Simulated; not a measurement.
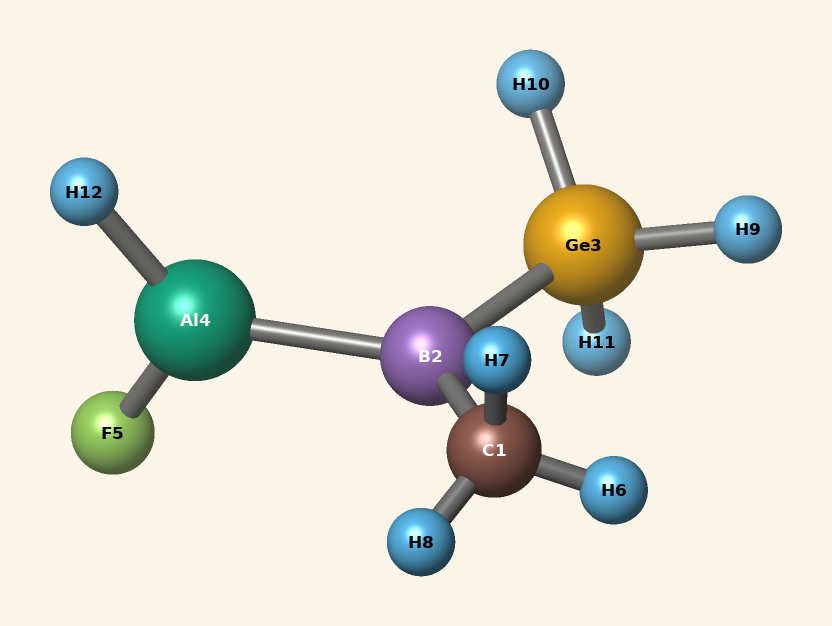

The atoms are numbered. The geometry was computed by an optimisation with PBE-D4/def2-SVP. No frequency run is at hand to confirm it as a minimum.

### What is the geometry at C1?

C1 has 4 neighbours (B2 at 1.56, H6 at 1.11, H7 at 1.12, H8 at 1.11 Å); the arrangement is tetrahedral.

### What is the geometry at B2?

B2 has 3 neighbours (C1 at 1.56, Ge3 at 2.08, Al4 at 2.13 Å); the arrangement is trigonal planar.

### Describe the coordination of atom 4.

Al4 has 3 neighbours (B2 at 2.13, F5 at 1.69, H12 at 1.61 Å); the arrangement is trigonal planar.

### How are the neighbours of atom 3 arranged?

Ge3 has 4 neighbours (B2 at 2.08, H9 at 1.56, H10 at 1.56, H11 at 1.56 Å); the arrangement is tetrahedral.

### What is the dihedral angle Ge3–B2–Al4–F5?

85° in size, that is about perpendicular.

A run of the calculation behind this (12 atoms in its input) took 55 s of wall time on 4 threads of Arm Neoverse V1. The host was shared, so the time is rough. The program was a development build.
